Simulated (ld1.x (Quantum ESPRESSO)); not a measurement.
# Pseudopotential generation, with input and output: Ho

- system: holmium (Ho, Z = 67), core [Xe], reference valence 4f11 5d0 6s1 6p1, valence charge 13.
- method: TM potential, PBE, fully relativistic, made with ld1.x (Quantum ESPRESSO) 7.5

What the run reported:

| quantity | value |
| --- | --- |
| outcome | ended with an error |
| hardware | 1 CPU thread, shared host |
| wall time | 1.3 s |

What went wrong:

The generator stopped with the message “run_pseudo: Errors in PS-KS equation”. In words: the pseudo-atom solver did not find the valence states with the expected number of nodes, which is the usual sign of a ghost state.

Input:
```
 &input
   title='Ho', zed=67., rel=2, dft='PBE', iswitch=3,
   config='[Xe] 4f11 5d0 6s1 6p1', rel_dist='average',
   nld=7, rlderiv=4.30, eminld=-2.0, emaxld=5.0, deld=0.02
 /
 &inputp
   pseudotype=2, tm=.true., lloc=0,
   nlcc=.true.,
   file_pseudopw='Ho.UPF', file_wfcaegen='ae.wfc', file_wfcncgen='nc.wfc', file_beta='beta', file_chi='chi'
 /
4
6P  2  1   1.00   0.00  3.95  3.95  0.0
5D  3  2   0.00   0.00  2.40  2.40  0.0
4F  4  3  11.00   0.00  0.80  0.80  0.0
6S  1  0   1.00   0.00  2.90  2.90  0.0
 &test
   configts(1)='4f11 5d0 6s1 6p1'
 /
```

Command:
```bash
ld1.x < Ho.in > Ho.out
```

Output:
```
     Program LD1 v.7.5
     --------------------------- All-electron run ----------------------------

     Ho
     dirac relativistic calculation

     atomic number is 67.00
     dft =PBE   lsd =0 sic =0 latt =0  beta=0.20 tr2=1.0E-14
     Exchange-correlation= PBE
                           (   1   4   3   4   0   0   0)
     mesh =1265 r(mesh) =  99.01857 a.u. xmin = -7.00 dx = 0.01250
     1 Ry =  13.60569312 eV, c = 137.03599908

     n l j   nl                  e(Ry)          e(Ha)          e(eV)
     Spin orbit split results
     1 0 0.5 1S 1( 2.00)     -4074.6482     -2037.3241    -55438.4125
     2 0 0.5 2S 1( 2.00)      -681.2485      -340.6243     -9268.8582
     2 1 0.5 2P 1( 2.00)      -648.3414      -324.1707     -8821.1336
     2 1 1.5 2P 1( 4.00)      -585.3539      -292.6770     -7964.1461
     3 0 0.5 3S 1( 2.00)      -152.2298       -76.1149     -2071.1926
     3 1 0.5 3P 1( 2.00)      -137.8464       -68.9232     -1875.4962
     3 1 1.5 3P 1( 4.00)      -124.6898       -62.3449     -1696.4917
     4 0 0.5 4S 1( 2.00)       -30.1534       -15.0767      -410.2579
     4 1 0.5 4P 1( 2.00)       -24.4442       -12.2221      -332.5798
     4 1 1.5 4P 1( 4.00)       -21.4940       -10.7470      -292.4413
     3 2 1.5 3D 1( 4.00)      -100.0572       -50.0286     -1361.3475
     3 2 2.5 3D 1( 6.00)       -97.1830       -48.5915     -1322.2414
     5 0 0.5 5S 1( 2.00)        -3.8065        -1.9033       -51.7907
     5 1 0.5 5P 1( 2.00)        -2.2726        -1.1363       -30.9207
     5 1 1.5 5P 1( 4.00)        -1.9042        -0.9521       -25.9079
     4 2 1.5 4D 1( 4.00)       -12.1028        -6.0514      -164.6665
     4 2 2.5 4D 1( 6.00)       -11.5676        -5.7838      -157.3850
     4 3 2.5 4F 1( 4.71)        -0.3779        -0.1890        -5.1418
     4 3 3.5 4F 1( 6.29)        -0.3061        -0.1530        -4.1646
     5 2 1.5 5D 1( 0.00)        -0.1631        -0.0816        -2.2197
     5 2 2.5 5D 1( 0.00)        -0.1467        -0.0734        -1.9963
     6 0 0.5 6S 1( 1.00)        -0.3387        -0.1694        -4.6087
     6 1 0.5 6P 1( 0.33)        -0.1447        -0.0724        -1.9690
     6 1 1.5 6P 1( 0.67)        -0.1260        -0.0630        -1.7147
     Averaged results
     1 0     1S 1( 2.00)     -4074.6482     -2037.3241    -55438.4125
     2 0     2S 1( 2.00)      -681.2485      -340.6243     -9268.8582
     2 1     2P 1( 6.00)      -606.3498      -303.1749     -8249.8086
     3 0     3S 1( 2.00)      -152.2298       -76.1149     -2071.1926
     3 1     3P 1( 6.00)      -129.0754       -64.5377     -1756.1599
     4 0     4S 1( 2.00)       -30.1534       -15.0767      -410.2579
     4 1     4P 1( 6.00)       -22.4774       -11.2387      -305.8208
     3 2     3D 1(10.00)       -98.3326       -49.1663     -1337.8838
     5 0     5S 1( 2.00)        -3.8065        -1.9033       -51.7907
     5 1     5P 1( 6.00)        -2.0270        -1.0135       -27.5788
     4 2     4D 1(10.00)       -11.7817        -5.8908      -160.2976
     4 3     4F 1(11.00)        -0.3369        -0.1684        -4.5834
     5 2     5D 1( 0.00)        -0.1533        -0.0766        -2.0857
     6 0     6S 1( 1.00)        -0.3387        -0.1694        -4.6087
     6 1     6P 1( 1.00)        -0.1323        -0.0661        -1.7994

     final scf error:  2.6E-15 reached in  31 iterations

     Etot =  -25256.727807 Ry,  -12628.363904 Ha, -343635.287838 eV

     Ekin =   27795.337572 Ry,   13897.668786 Ha,  378174.833259 eV
     Encl =  -62383.305248 Ry,  -31191.652624 Ha, -848768.107199 eV
     Eh   =    9874.763439 Ry,    4937.381720 Ha,  134353.001019 eV
     Exc  =    -543.523571 Ry,    -271.761786 Ha,   -7395.014916 eV

     normalization and overlap integrals

     s(1S/1S) =  1.000000  <r> =   0.0207  <r2> =    0.0006  r(max) =   0.0132
     s(2S/2S) =  1.000000  <r> =   0.0875  <r2> =    0.0091  r(max) =   0.0749
     s(2P/2P) =  1.000000  <r> =   0.0729  <r2> =    0.0066  r(max) =   0.0569
     s(2P/2P) =  1.000000  <r> =   0.0801  <r2> =    0.0078  r(max) =   0.0621
     s(3S/3S) =  1.000000  <r> =   0.2294  <r2> =    0.0603  r(max) =   0.2113
     s(3P/3P) =  1.000000  <r> =   0.2191  <r2> =    0.0559  r(max) =   0.1985
     s(3P/3P) =  1.000000  <r> =   0.2326  <r2> =    0.0628  r(max) =   0.2113
     s(4S/4S) =  1.000000  <r> =   0.5187  <r2> =    0.3040  r(max) =   0.4821
     s(4P/4P) =  1.000000  <r> =   0.5285  <r2> =    0.3182  r(max) =   0.4881
     s(4P/4P) =  1.000000  <r> =   0.5595  <r2> =    0.3564  r(max) =   0.5131
     s(3D/3D) =  1.000000  <r> =   0.2054  <r2> =    0.0496  r(max) =   0.1687
     s(3D/3D) =  1.000000  <r> =   0.2096  <r2> =    0.0515  r(max) =   0.1708
     s(5S/5S) =  1.000000  <r> =   1.2775  <r2> =    1.8395  r(max) =   1.1420
     s(5P/5P) =  1.000000  <r> =   1.4437  <r2> =    2.3753  r(max) =   1.2465
     s(5P/5P) =  1.000000  <r> =   1.5531  <r2> =    2.7527  r(max) =   1.3268
     s(4D/4D) =  1.000000  <r> =   0.5901  <r2> =    0.4047  r(max) =   0.5196
     s(4D/4D) =  1.000000  <r> =   0.6012  <r2> =    0.4198  r(max) =   0.5261
     s(4F/4F) =  1.000000  <r> =   0.8410  <r2> =    0.9798  r(max) =   0.5196
     s(4F/4F) =  1.000000  <r> =   0.8631  <r2> =    1.0466  r(max) =   0.5261
     s(5D/5D) =  1.000000  <r> =   3.1248  <r2> =   12.4335  r(max) =   2.0043
     s(5D/5D) =  1.000000  <r> =   3.2847  <r2> =   13.7666  r(max) =   2.0809
     s(6S/6S) =  1.000000  <r> =   3.9695  <r2> =   17.9446  r(max) =   3.3461
     s(6P/6P) =  1.000000  <r> =   5.3428  <r2> =   32.7978  r(max) =   4.4607
     s(6P/6P) =  1.000000  <r> =   5.7116  <r2> =   37.4338  r(max) =   4.7484

     ------------------------ End of All-electron run ------------------------

     --------------------- Generating NC pseudopotential ---------------------

      Generating local pot.: lloc=0, matching radius rcloc =   2.9000

      Computing core charge for nlcc:

       r > 0.74 : true rho core
       r < 0.74 : rho core = a sin(br)/r    a=  52.07  b=   3.47

      Integrated core pseudo-charge :  22.68

     Fully relativistic calculation: |psi|^2

     Wfc 6P LC norm =  0.99998523 SC norm =  0.00001468 missing  0.00000009

     Wfc 6P LC norm =  0.99998697 SC norm =  0.00001120 missing  0.00000183

     Wfc 5D LC norm =  0.99994635 SC norm =  0.00005364 missing  0.00000001

     Wfc 5D LC norm =  0.99995135 SC norm =  0.00004730 missing  0.00000135

     Wfc 4F LC norm =  0.99939602 SC norm =  0.00060398 missing  0.00000000

     Wfc 4F LC norm =  0.99941248 SC norm =  0.00058751 missing  0.00000002

      Wfc   6P  rcut= 3.937  Using Troullier-Martins method

      Wfc   6P  rcut= 3.937  Using Troullier-Martins method

      Wfc   5D  rcut= 2.388  Using Troullier-Martins method

      Wfc   5D  rcut= 2.388  Using Troullier-Martins method

      Wfc   4F  rcut= 0.795  Using Troullier-Martins method

      Wfc   4F  rcut= 0.795  Using Troullier-Martins method

     ------------------- End of pseudopotential generation -------------------

     --------------------------- All-electron run ----------------------------

     Ho
     dirac relativistic calculation

     atomic number is 67.00
     dft =PBE   lsd =0 sic =0 latt =0  beta=0.20 tr2=1.0E-14
     Exchange-correlation= PBE
                           (   1   4   3   4   0   0   0)
     mesh =1265 r(mesh) =  99.01857 a.u. xmin = -7.00 dx = 0.01250
     1 Ry =  13.60569312 eV, c = 137.03599908

     n l j   nl                  e(Ry)          e(Ha)          e(eV)
     Spin orbit split results
     1 0 0.5 1S 1( 2.00)     -4074.6482     -2037.3241    -55438.4125
     2 0 0.5 2S 1( 2.00)      -681.2485      -340.6243     -9268.8582
     2 1 0.5 2P 1( 2.00)      -648.3414      -324.1707     -8821.1336
     2 1 1.5 2P 1( 4.00)      -585.3539      -292.6770     -7964.1461
     3 0 0.5 3S 1( 2.00)      -152.2298       -76.1149     -2071.1926
     3 1 0.5 3P 1( 2.00)      -137.8464       -68.9232     -1875.4962
     3 1 1.5 3P 1( 4.00)      -124.6898       -62.3449     -1696.4917
     4 0 0.5 4S 1( 2.00)       -30.1534       -15.0767      -410.2579
     4 1 0.5 4P 1( 2.00)       -24.4442       -12.2221      -332.5798
     4 1 1.5 4P 1( 4.00)       -21.4940       -10.7470      -292.4413
     3 2 1.5 3D 1( 4.00)      -100.0572       -50.0286     -1361.3475
     3 2 2.5 3D 1( 6.00)       -97.1830       -48.5915     -1322.2414
     5 0 0.5 5S 1( 2.00)        -3.8065        -1.9033       -51.7907
     5 1 0.5 5P 1( 2.00)        -2.2726        -1.1363       -30.9207
     5 1 1.5 5P 1( 4.00)        -1.9042        -0.9521       -25.9079
     4 2 1.5 4D 1( 4.00)       -12.1028        -6.0514      -164.6665
     4 2 2.5 4D 1( 6.00)       -11.5676        -5.7838      -157.3850
     4 3 2.5 4F 1( 4.71)        -0.3779        -0.1890        -5.1418
     4 3 3.5 4F 1( 6.29)        -0.3061        -0.1530        -4.1646
     5 2 1.5 5D 1( 0.00)        -0.1631        -0.0816        -2.2197
     5 2 2.5 5D 1( 0.00)        -0.1467        -0.0734        -1.9963
     6 0 0.5 6S 1( 1.00)        -0.3387        -0.1694        -4.6087
     6 1 0.5 6P 1( 0.33)        -0.1447        -0.0724        -1.9690
     6 1 1.5 6P 1( 0.67)        -0.1260        -0.0630        -1.7147
     Averaged results
     1 0     1S 1( 2.00)     -4074.6482     -2037.3241    -55438.4125
     2 0     2S 1( 2.00)      -681.2485      -340.6243     -9268.8582
     2 1     2P 1( 6.00)      -606.3498      -303.1749     -8249.8086
     3 0     3S 1( 2.00)      -152.2298       -76.1149     -2071.1926
     3 1     3P 1( 6.00)      -129.0754       -64.5377     -1756.1599
     4 0     4S 1( 2.00)       -30.1534       -15.0767      -410.2579
     4 1     4P 1( 6.00)       -22.4774       -11.2387      -305.8208
     3 2     3D 1(10.00)       -98.3326       -49.1663     -1337.8838
     5 0     5S 1( 2.00)        -3.8065        -1.9033       -51.7907
     5 1     5P 1( 6.00)        -2.0270        -1.0135       -27.5788
     4 2     4D 1(10.00)       -11.7817        -5.8908      -160.2976
     4 3     4F 1(11.00)        -0.3369        -0.1684        -4.5834
     5 2     5D 1( 0.00)        -0.1533        -0.0766        -2.0857
     6 0     6S 1( 1.00)        -0.3387        -0.1694        -4.6087
     6 1     6P 1( 1.00)        -0.1323        -0.0661        -1.7994

     final scf error:  2.6E-15 reached in  31 iterations

     Etot =  -25256.727807 Ry,  -12628.363904 Ha, -343635.287838 eV

     Ekin =   27795.337572 Ry,   13897.668786 Ha,  378174.833259 eV
     Encl =  -62383.305248 Ry,  -31191.652624 Ha, -848768.107199 eV
     Eh   =    9874.763439 Ry,    4937.381720 Ha,  134353.001019 eV
     Exc  =    -543.523571 Ry,    -271.761786 Ha,   -7395.014916 eV

     normalization and overlap integrals

     s(1S/1S) =  1.000000  <r> =   0.0207  <r2> =    0.0006  r(max) =   0.0132
     s(2S/2S) =  1.000000  <r> =   0.0875  <r2> =    0.0091  r(max) =   0.0749
     s(2P/2P) =  1.000000  <r> =   0.0729  <r2> =    0.0066  r(max) =   0.0569
     s(2P/2P) =  1.000000  <r> =   0.0801  <r2> =    0.0078  r(max) =   0.0621
     s(3S/3S) =  1.000000  <r> =   0.2294  <r2> =    0.0603  r(max) =   0.2113
     s(3P/3P) =  1.000000  <r> =   0.2191  <r2> =    0.0559  r(max) =   0.1985
     s(3P/3P) =  1.000000  <r> =   0.2326  <r2> =    0.0628  r(max) =   0.2113
     s(4S/4S) =  1.000000  <r> =   0.5187  <r2> =    0.3040  r(max) =   0.4821
     s(4P/4P) =  1.000000  <r> =   0.5285  <r2> =    0.3182  r(max) =   0.4881
     s(4P/4P) =  1.000000  <r> =   0.5595  <r2> =    0.3564  r(max) =   0.5131
     s(3D/3D) =  1.000000  <r> =   0.2054  <r2> =    0.0496  r(max) =   0.1687
     s(3D/3D) =  1.000000  <r> =   0.2096  <r2> =    0.0515  r(max) =   0.1708
     s(5S/5S) =  1.000000  <r> =   1.2775  <r2> =    1.8395  r(max) =   1.1420
     s(5P/5P) =  1.000000  <r> =   1.4437  <r2> =    2.3753  r(max) =   1.2465
     s(5P/5P) =  1.000000  <r> =   1.5531  <r2> =    2.7527  r(max) =   1.3268
     s(4D/4D) =  1.000000  <r> =   0.5901  <r2> =    0.4047  r(max) =   0.5196
     s(4D/4D) =  1.000000  <r> =   0.6012  <r2> =    0.4198  r(max) =   0.5261
     s(4F/4F) =  1.000000  <r> =   0.8410  <r2> =    0.9798  r(max) =   0.5196
     s(4F/4F) =  1.000000  <r> =   0.8631  <r2> =    1.0466  r(max) =   0.5261
     s(5D/5D) =  1.000000  <r> =   3.1248  <r2> =   12.4335  r(max) =   2.0043
     s(5D/5D) =  1.000000  <r> =   3.2847  <r2> =   13.7666  r(max) =   2.0809
     s(6S/6S) =  1.000000  <r> =   3.9695  <r2> =   17.9446  r(max) =   3.3461
     s(6P/6P) =  1.000000  <r> =   5.3428  <r2> =   32.7978  r(max) =   4.4607
     s(6P/6P) =  1.000000  <r> =   5.7116  <r2> =   37.4338  r(max) =   4.7484

     ------------------------ End of All-electron run ------------------------

     Computing logarithmic derivative in   4.32355

 %%%%%%%%%%%%%%%%%%%%%%%%%%%%%%%%%%%%%%%%%%%%%%%%%%%%%%%%%%%%%%%%%%%%%%%%%%%%%%
     Error in routine run_pseudo (1):
     Errors in PS-KS equation
 %%%%%%%%%%%%%%%%%%%%%%%%%%%%%%%%%%%%%%%%%%%%%%%%%%%%%%%%%%%%%%%%%%%%%%%%%%%%%%

     stopping ...
```

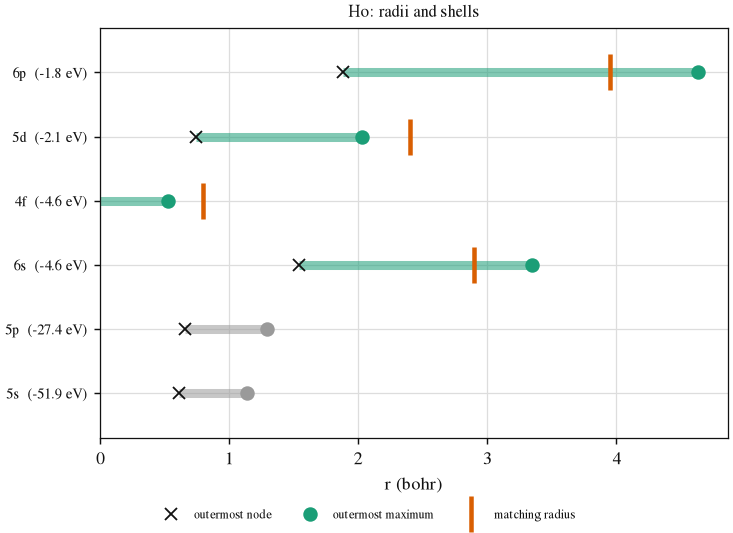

Figure 1. Outer shells of the all-electron reference atom: each bar runs from the outermost node (or the nucleus) to the outermost maximum of u(r); the tick is the radius chosen for the pseudo-wave. Shells without a tick have no pseudo-wave of their own. Levels, nodes and maxima are from ld1.x, scalar-relativistic.

- Radii against the shells: 6s: 2.90 bohr, between node and maximum; 4f: 0.80 bohr, outside the maximum; 5d: 2.40 bohr, outside the maximum; 6p: 3.95 bohr, between node and maximum.
